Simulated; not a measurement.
**Run report: C₂H₆F₂O₂Si, molecular dynamics (part 1 of 3)**

The run: molecular dynamics of C₂H₆F₂O₂Si. Method and program: RKS revPBE/STO-3G.

It belongs to a series of runs on one base structure; here: dynamics from the start. Figures and captions count atoms from 1; the log counts them from 0 in places.

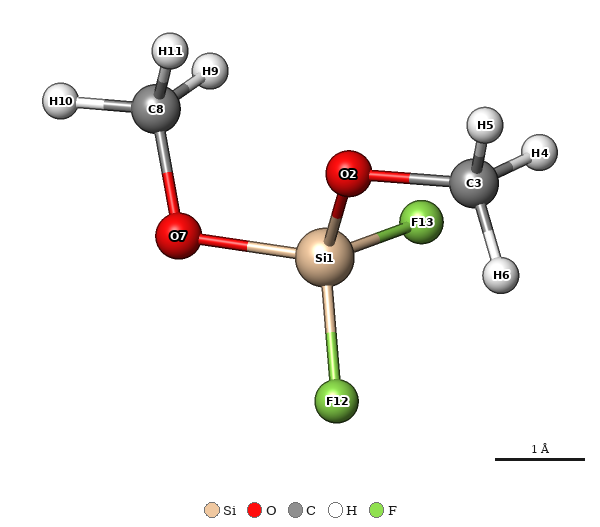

Figure 1. The structure as given in the input (ball-and-stick view, seen at a tilt; atoms are numbered from 1 in the order of the input). Bond lengths as drawn: C–H 1.12 Å, C–O 1.48 Å, F–Si 1.65 Å and O–Si 1.74 Å.

**Input**
```yaml
crystal:
  periodic: [false, false, false]
  atoms:
    - { symbol: Si, position_ang: [-0.02937, 0.040354, -0.049587] }
    - { symbol: O, position_ang: [0.298473, -0.288237, 1.631662] }
    - { symbol: C, position_ang: [-0.965063, -0.450642, 2.379053] }
    - { symbol: H, position_ang: [-1.615526, -1.282441, 1.997071] }
    - { symbol: H, position_ang: [-0.692359, -0.699199, 3.432845] }
    - { symbol: H, position_ang: [-1.595513, 0.478433, 2.41005] }
    - { symbol: O, position_ang: [1.490823, 0.131129, -0.883169] }
    - { symbol: C, position_ang: [2.241089, -1.132259, -0.729138] }
    - { symbol: H, position_ang: [1.725492, -2.021362, -1.181852] }
    - { symbol: H, position_ang: [3.210637, -1.001356, -1.267425] }
    - { symbol: H, position_ang: [2.480095, -1.389389, 0.336731] }
    - { symbol: F, position_ang: [-0.735053, 1.512223, -0.277932] }
    - { symbol: F, position_ang: [-1.041225, -1.104554, -0.681609] }
basis:
  gaussian: { orbitals: STO-3G }
hamiltonian:
  xc: revpbe
md:
  timestep: 0.5
  n_steps: 42
  ensemble: nvt_nose_hoover
  temperature: 400.0
  initial_velocities: maxwell_boltzmann
  seed: 391669
  nose_hoover: { tau: 50.0, chain_length: 1 }
```

Launch command:
```bash
dft run input.yaml --threads 1 --pin off --max-ram 2048MiB --backend cpu --events-out ev --progress --plain --runs-dir out
```

**Output**
```
Engine: dft, x86_64-unknown-linux-gnu
Functional definition: revPBE
  parameter kappa = 1.245
  parameter beta = 0.06672455060314922
  exchange = pbe_x(kappa = kappa, mu = beta*pi^2/3)
  correlation = pbe_c(beta = beta)
671 factors; integrals over basis functions are off by at most 9.2e-6 eV
mean field evaluation 1: about -19317.9656 eV, gradient 3.3e1 eV
mean field evaluation 2: about -19314.0759 eV, gradient 5.0e1 eV
mean field evaluation 4: about -19321.7936 eV, gradient 2.5e0 eV
mean field evaluation 8: about -19321.6922 eV, gradient 1.4e-1 eV
mean field evaluation 16: about -19321.6922 eV, gradient 1.0e-5 eV
mean field -19321.69224593 eV, -710.0590933246 hartree, gradient 1.0e-5 eV, S^2 0.000000; 0 other end points of the search recorded, 0 dependent functions left out
the calculation of the forces begins
reference -19321.69227665 eV, -710.0590944533 hartree; 33, 33 occupied and 12, 12 virtual orbitals, 671 factors
md step     0: t =     0.00 fs  T =   400.0 K  F+E_penalty+E_count = -19321.69224593 eV  E_kin = 0.568744 eV  conserved = -19321.12350194 eV  (26 SCF iters)
these checks for a lower state are left out or cut short: starts, cluster_reference, orbital_swaps, neighbouring_geometries, increment
671 factors; integrals over basis functions are off by at most 9.2e-6 eV
mean field -19321.68113342 eV, -710.0586849475 hartree, gradient 1.6e-5 eV, S^2 0.000000; 0 other end points of the search recorded, 0 dependent functions left out
[... from here on the field's lines of each further geometry are left out, up to the last ...]
md step     1: t =     0.50 fs  T =   392.3 K  F+E_penalty+E_count = -19321.68113342 eV  E_kin = 0.557744 eV  conserved = -19321.12338989 eV  (27 SCF iters)
md step     2: t =     1.00 fs  T =   370.4 K  F+E_penalty+E_count = -19321.64967400 eV  E_kin = 0.526662 eV  conserved = -19321.12301522 eV  (28 SCF iters)
md step     3: t =     1.50 fs  T =   338.5 K  F+E_penalty+E_count = -19321.60382997 eV  E_kin = 0.481354 eV  conserved = -19321.12248885 eV  (28 SCF iters)
md step     4: t =     2.00 fs  T =   302.4 K  F+E_penalty+E_count = -19321.55188903 eV  E_kin = 0.429948 eV  conserved = -19321.12197747 eV  (29 SCF iters)
md step     5: t =     2.50 fs  T =   267.5 K  F+E_penalty+E_count = -19321.50189415 eV  E_kin = 0.380340 eV  conserved = -19321.12163151 eV  (27 SCF iters)
md step     6: t =     3.00 fs  T =   237.7 K  F+E_penalty+E_count = -19321.45932544 eV  E_kin = 0.337943 eV  conserved = -19321.12151828 eV  (22 SCF iters)
md step     7: t =     3.50 fs  T =   214.3 K  F+E_penalty+E_count = -19321.42604815 eV  E_kin = 0.304664 eV  conserved = -19321.12159963 eV  (22 SCF iters)
md step     8: t =     4.00 fs  T =   196.5 K  F+E_penalty+E_count = -19321.40086517 eV  E_kin = 0.279412 eV  conserved = -19321.12176749 eV  (22 SCF iters)
md step     9: t =     4.50 fs  T =   182.6 K  F+E_penalty+E_count = -19321.38115571 eV  E_kin = 0.259680 eV  conserved = -19321.12190815 eV  (22 SCF iters)
md step    10: t =     5.00 fs  T =   171.1 K  F+E_penalty+E_count = -19321.36465089 eV  E_kin = 0.243271 eV  conserved = -19321.12195042 eV  (22 SCF iters)
md step    11: t =     5.50 fs  T =   161.4 K  F+E_penalty+E_count = -19321.35059546 eV  E_kin = 0.229445 eV  conserved = -19321.12187797 eV  (22 SCF iters)
md step    12: t =     6.00 fs  T =   154.2 K  F+E_penalty+E_count = -19321.34005525 eV  E_kin = 0.219240 eV  conserved = -19321.12171837 eV  (22 SCF iters)
md step    13: t =     6.50 fs  T =   151.3 K  F+E_penalty+E_count = -19321.33551782 eV  E_kin = 0.215094 eV  conserved = -19321.12152379 eV  (22 SCF iters)
md step    14: t =     7.00 fs  T =   154.7 K  F+E_penalty+E_count = -19321.34005432 eV  E_kin = 0.220017 eV  conserved = -19321.12136091 eV  (22 SCF iters)
md step    15: t =     7.50 fs  T =   166.3 K  F+E_penalty+E_count = -19321.35623342 eV  E_kin = 0.236518 eV  conserved = -19321.12130245 eV  (22 SCF iters)
md step    16: t =     8.00 fs  T =   186.7 K  F+E_penalty+E_count = -19321.38494856 eV  E_kin = 0.265442 eV  conserved = -19321.12141202 eV  (22 SCF iters)
md step    17: t =     8.50 fs  T =   214.5 K  F+E_penalty+E_count = -19321.42442253 eV  E_kin = 0.305004 eV  conserved = -19321.12171706 eV  (22 SCF iters)
md step    18: t =     9.00 fs  T =   246.4 K  F+E_penalty+E_count = -19321.46981505 eV  E_kin = 0.350414 eV  conserved = -19321.12217995 eV  (28 SCF iters)
md step    19: t =     9.50 fs  T =   277.5 K  F+E_penalty+E_count = -19321.51384867 eV  E_kin = 0.394511 eV  conserved = -19321.12269218 eV  (28 SCF iters)
md step    20: t =    10.00 fs  T =   302.0 K  F+E_penalty+E_count = -19321.54852199 eV  E_kin = 0.429435 eV  conserved = -19321.12310287 eV  (28 SCF iters)
md step    21: t =    10.50 fs  T =   315.7 K  F+E_penalty+E_count = -19321.56744131 eV  E_kin = 0.448906 eV  conserved = -19321.12327796 eV  (26 SCF iters)
md step    22: t =    11.00 fs  T =   316.6 K  F+E_penalty+E_count = -19321.56788211 eV  E_kin = 0.450231 eV  conserved = -19321.12315793 eV  (27 SCF iters)
md step    23: t =    11.50 fs  T =   306.1 K  F+E_penalty+E_count = -19321.55169403 eV  E_kin = 0.435182 eV  conserved = -19321.12278867 eV  (27 SCF iters)
md step    24: t =    12.00 fs  T =   287.9 K  F+E_penalty+E_count = -19321.52458670 eV  E_kin = 0.409311 eV  conserved = -19321.12230676 eV  (28 SCF iters)
md step    25: t =    12.50 fs  T =   267.2 K  F+E_penalty+E_count = -19321.49402630 eV  E_kin = 0.379902 eV  conserved = -19321.12188284 eV  (28 SCF iters)
md step    26: t =    13.00 fs  T =   248.6 K  F+E_penalty+E_count = -19321.46662040 eV  E_kin = 0.353435 eV  conserved = -19321.12164482 eV  (27 SCF iters)
md step    27: t =    13.50 fs  T =   234.7 K  F+E_penalty+E_count = -19321.44613700 eV  E_kin = 0.333652 eV  conserved = -19321.12162615 eV  (27 SCF iters)
md step    28: t =    14.00 fs  T =   225.8 K  F+E_penalty+E_count = -19321.43295050 eV  E_kin = 0.321003 eV  conserved = -19321.12176584 eV  (28 SCF iters)
md step    29: t =    14.50 fs  T =   220.5 K  F+E_penalty+E_count = -19321.42493373 eV  E_kin = 0.313480 eV  conserved = -19321.12195502 eV  (27 SCF iters)
md step    30: t =    15.00 fs  T =   216.8 K  F+E_penalty+E_count = -19321.41911958 eV  E_kin = 0.308225 eV  conserved = -19321.12209342 eV  (27 SCF iters)
md step    31: t =    15.50 fs  T =   213.1 K  F+E_penalty+E_count = -19321.41327304 eV  E_kin = 0.303060 eV  conserved = -19321.12212571 eV  (28 SCF iters)
md step    32: t =    16.00 fs  T =   209.2 K  F+E_penalty+E_count = -19321.40680819 eV  E_kin = 0.297406 eV  conserved = -19321.12204496 eV  (28 SCF iters)
md step    33: t =    16.50 fs  T =   205.7 K  F+E_penalty+E_count = -19321.40093633 eV  E_kin = 0.292441 eV  conserved = -19321.12188218 eV  (28 SCF iters)
md step    34: t =    17.00 fs  T =   204.4 K  F+E_penalty+E_count = -19321.39819011 eV  E_kin = 0.290648 eV  conserved = -19321.12169355 eV  (27 SCF iters)
md step    35: t =    17.50 fs  T =   207.4 K  F+E_penalty+E_count = -19321.40151836 eV  E_kin = 0.294915 eV  conserved = -19321.12155149 eV  (27 SCF iters)
md step    36: t =    18.00 fs  T =   216.2 K  F+E_penalty+E_count = -19321.41311497 eV  E_kin = 0.307378 eV  conserved = -19321.12153244 eV  (28 SCF iters)
md step    37: t =    18.50 fs  T =   230.9 K  F+E_penalty+E_count = -19321.43321115 eV  E_kin = 0.328240 eV  conserved = -19321.12169077 eV  (27 SCF iters)
md step    38: t =    19.00 fs  T =   249.6 K  F+E_penalty+E_count = -19321.45924547 eV  E_kin = 0.354962 eV  conserved = -19321.12202582 eV  (27 SCF iters)
md step    39: t =    19.50 fs  T =   268.9 K  F+E_penalty+E_count = -19321.48591792 eV  E_kin = 0.382330 eV  conserved = -19321.12246076 eV  (28 SCF iters)
md step    40: t =    20.00 fs  T =   283.9 K  F+E_penalty+E_count = -19321.50640959 eV  E_kin = 0.403654 eV  conserved = -19321.12285975 eV  (26 SCF iters)
md step    41: t =    20.50 fs  T =   290.3 K  F+E_penalty+E_count = -19321.51448610 eV  E_kin = 0.412811 eV  conserved = -19321.12308169 eV  (27 SCF iters)
the calculation of the forces begins
reference -19321.50669303 eV, -710.0522743812 hartree; 33, 33 occupied and 12, 12 virtual orbitals, 671 factors
671 factors; integrals over basis functions are off by at most 1.4e-5 eV
mean field evaluation 352: about -19321.5067 eV, gradient 3.0e-4 eV
mean field -19321.50666291 eV, -710.0522732743 hartree, gradient 1.5e-5 eV, S^2 0.000000; 1 other end points of the search recorded, 0 dependent functions left out
the calculation of the forces begins
reference -19321.50669303 eV, -710.0522743812 hartree; 33, 33 occupied and 12, 12 virtual orbitals, 671 factors
md step    42: t =    21.00 fs  T =   285.8 K  F+E_penalty+E_count = -19321.50666291 eV  E_kin = 0.406355 eV  conserved = -19321.12304385 eV  (26 SCF iters)
```

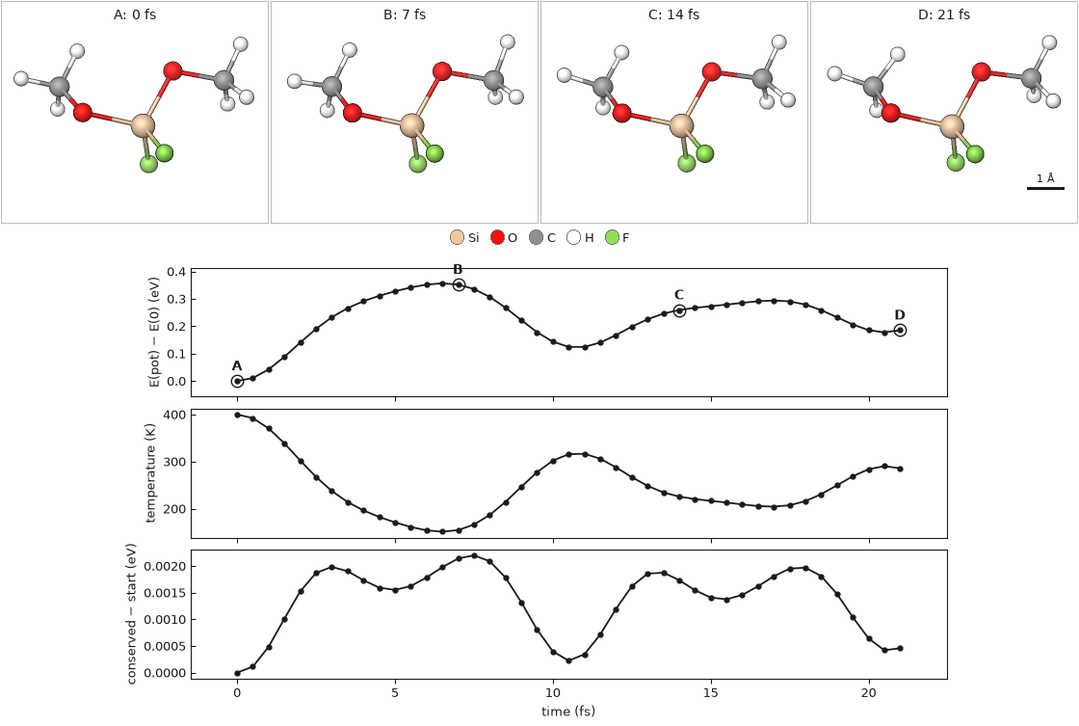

Figure 2. Frames of the molecular dynamics (ball-and-stick, seen at a tilt) above the curves, on which the letters mark them. The trajectory kept here has 43 frames over 21 fs. The temperature starts at 400 K, ranges from 151 to 400 K and averages 250 K over the second half. The potential energy ends 0.186 eV above its first value. The conserved quantity stays within 0.0022 eV. After an unweighted best fit of the last frame on the first, the root-mean-square displacement is 0.18 Å, and H4 has moved furthest (0.30 Å).

```
Total energy: -19321.50669303 eV, -710.0522743812 hartree
Atom 0 at    -0.030983     0.091745    -0.073167 Å, force     0.424051    -0.089247     0.370344 eV/Å
Atom 1 at     0.301391    -0.271742     1.597364 Å, force     0.718379     0.004679     0.078586 eV/Å
Atom 2 at    -0.899856    -0.531198     2.391436 Å, force    -0.664072     0.362874    -0.894208 eV/Å
Atom 3 at    -1.425835    -1.487287     2.124643 Å, force    -0.084900     0.039571    -0.106076 eV/Å
Atom 4 at    -0.635771    -0.613977     3.455611 Å, force     0.420772     0.033994     0.595737 eV/Å
Atom 5 at    -1.633638     0.314917     2.294120 Å, force    -0.234558    -0.214094     0.215687 eV/Å
Atom 6 at     1.499340     0.120166    -0.913100 Å, force     0.243608     0.643314    -0.266135 eV/Å
Atom 7 at     2.137104    -1.181351    -0.641066 Å, force    -0.687321    -0.769994     0.883192 eV/Å
Atom 8 at     1.495892    -2.014050    -1.030234 Å, force     0.190845    -0.278111    -0.158709 eV/Å
Atom 9 at     3.158800    -1.318787    -1.075366 Å, force    -0.162631     0.638425    -0.145980 eV/Å
Atom 10 at     2.196987    -1.348028     0.471279 Å, force     0.395582    -0.180511    -0.169704 eV/Å
Atom 11 at    -0.780017     1.538971    -0.270101 Å, force    -0.022320     0.167232    -0.091205 eV/Å
Atom 12 at    -0.960082    -1.100684    -0.691201 Å, force    -0.537436    -0.358132    -0.311529 eV/Å
Dipole moment:    -0.169572    -0.135144     0.086363 e Å
```

**Trajectory as extended XYZ (Å, eV, eV/Å), 35 of the 43 frames kept, from step=0 to step=42**
```
13
Properties=species:S:1:pos:R:3:forces:R:3 step=0 time_fs=0.0 energy=-19321.69225 temperature=400.0
Si   -0.0294    0.0404   -0.0496    0.0019   0.0059   0.0038
O     0.2985   -0.2882    1.6317    0.0038  -0.0035  -0.0031
C    -0.9651   -0.4506    2.3791   -0.0041   0.0024   0.0001
H    -1.6155   -1.2824    1.9971   -0.0011   0.0010   0.0020
H    -0.6924   -0.6992    3.4328   -0.0001  -0.0018  -0.0007
H    -1.5955    0.4784    2.4100    0.0015  -0.0006  -0.0010
O     1.4908    0.1311   -0.8832   -0.0012   0.0038  -0.0005
C     2.2411   -1.1323   -0.7291    0.0083  -0.0046   0.0052
H     1.7255   -2.0214   -1.1819    0.0032   0.0007  -0.0009
H     3.2106   -1.0014   -1.2674   -0.0052  -0.0032   0.0012
H     2.4801   -1.3894    0.3367   -0.0016   0.0018  -0.0058
F    -0.7351    1.5122   -0.2779   -0.0044  -0.0014  -0.0011
F    -1.0412   -1.1046   -0.6816   -0.0009  -0.0003   0.0009
13
Properties=species:S:1:pos:R:3:forces:R:3 step=1 time_fs=0.5 energy=-19321.68113 temperature=392.3
Si   -0.0271    0.0422   -0.0503   -0.1432  -0.0333  -0.0018
O     0.2988   -0.2881    1.6303   -0.0139   0.0070   0.0202
C    -0.9660   -0.4507    2.3799   -0.0323  -0.1857  -0.3539
H    -1.6023   -1.3071    2.0066    0.0185   0.3270   0.0107
H    -0.6870   -0.7069    3.4217    0.0703   0.0370   0.3333
H    -1.5923    0.4845    2.4102   -0.0254  -0.1853  -0.0032
O     1.4903    0.1316   -0.8840   -0.0250  -0.0334   0.0280
C     2.2362   -1.1366   -0.7244    0.2286   0.5046  -0.1706
H     1.7298   -2.0146   -1.1834   -0.1857  -0.3033  -0.0841
H     3.1992   -0.9892   -1.2714    0.0326  -0.1030   0.0821
H     2.4769   -1.3849    0.3383    0.0333  -0.0772   0.1145
F    -0.7363    1.5129   -0.2777    0.0002  -0.0045  -0.0001
F    -1.0400   -1.1055   -0.6822    0.0420   0.0500   0.0250
13
Properties=species:S:1:pos:R:3:forces:R:3 step=2 time_fs=1.0 energy=-19321.64967 temperature=370.4
Si   -0.0249    0.0440   -0.0510   -0.2883  -0.0715  -0.0062
O     0.2991   -0.2880    1.6290   -0.0318   0.0180   0.0420
C    -0.9669   -0.4509    2.3808   -0.0435  -0.3776  -0.6751
H    -1.5890   -1.3310    2.0161    0.0258   0.6373   0.0097
H    -0.6815   -0.7144    3.4114    0.1376   0.0774   0.6426
H    -1.5891    0.4902    2.4103   -0.0538  -0.3527  -0.0021
O     1.4897    0.1320   -0.8848   -0.0484  -0.0688   0.0556
C     2.2313   -1.1409   -0.7196    0.4436   0.9921  -0.3397
H     1.7336   -2.0086   -1.1851   -0.3637  -0.5918  -0.1657
H     3.1878   -0.9774   -1.2752    0.0679  -0.2030   0.1636
H     2.4738   -1.3806    0.3401    0.0654  -0.1515   0.2260
F    -0.7375    1.5137   -0.2775    0.0050  -0.0077   0.0009
F    -1.0389   -1.1064   -0.6829    0.0842   0.0997   0.0485
```

Timing: the revPBE/STO-3G dynamics run behind this (13 atoms in its input) needed 58 s (wall time) on one thread of AMD EPYC 9R45 (Zen 5), with a peak memory of 0.12 GiB. The host was shared, and the program was a development build.
